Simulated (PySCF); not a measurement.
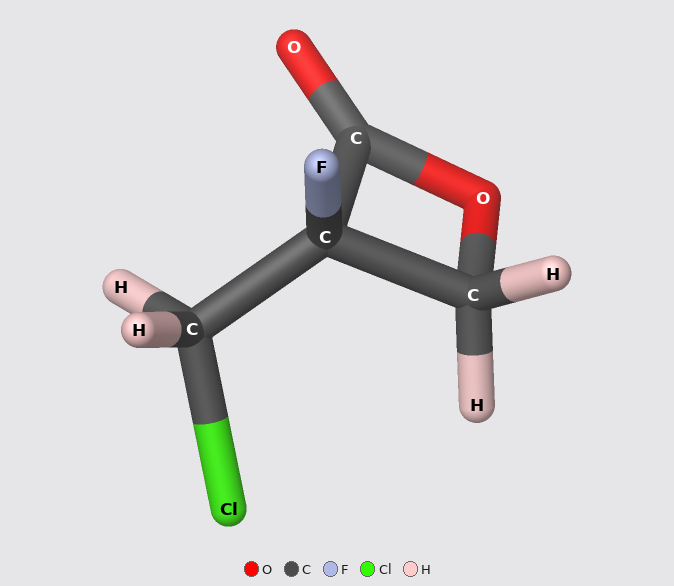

Geometry: an image of a reaction path computed with GFN2-xTB, not a minimum. Properties computed with PBE0/pcSseg-1, gas phase (PySCF 2.14.0).

What does the calculation give?

The species is C4H4ClFO2 (`O=C1OC[C@]1(F)CCl`).
- dipole moment: 2.70 D
- HOMO energy (Kohn–Sham orbital): −8.53 eV
- LUMO energy (Kohn–Sham orbital): −0.83 eV
- HOMO–LUMO gap: 7.70 eV

Timing: the PBE0/pcSseg-1 NMR shielding run behind this (12 atoms in its input) took 56 s (wall time) on one thread (processor not recorded).
